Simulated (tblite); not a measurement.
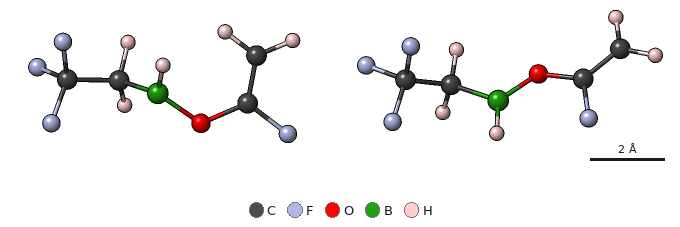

Two geometries of C4H5BF4O, drawn at one scale. One is the start of a relaxation, the other its converged end. The picture is a ball-and-stick view, seen face on.

Method: tblite 0.8.0, GFN2-xTB geometry optimisation, gas phase. 

Which of the two is the end point?

The right one is the relaxed one. After 116 geometry steps the energy has fallen by 1.345 eV. The atom that moves furthest after the best rigid fit is an H atom (1.96 Å). By element the largest moves are H 1.96 Å, F 1.59 Å, O 1.39 Å, C 0.72 Å, B 0.52 Å. Among the contacts that change: B–O 1.482 → 1.337 Å, C–O 1.385 → 1.334 Å, C–F 1.390 → 1.346 Å, C–H 1.125 → 1.090 Å. Bond angles that change, for instance: C–O–B 121.5° → 128.8°, O–B–H 117.0° → 123.8°, C–C–H 113.0° → 106.6°. Groups turn about C–O by about 160°, B–O by about 55°.

Time and hardware: the GFN2-xTB geometry optimisation behind this (15 atoms in its input) took 0.97 s of wall time on one thread of Intel Xeon at 2.7 GHz, with a peak memory of 0.18 GiB. The host was shared with other jobs, which can slow a run.
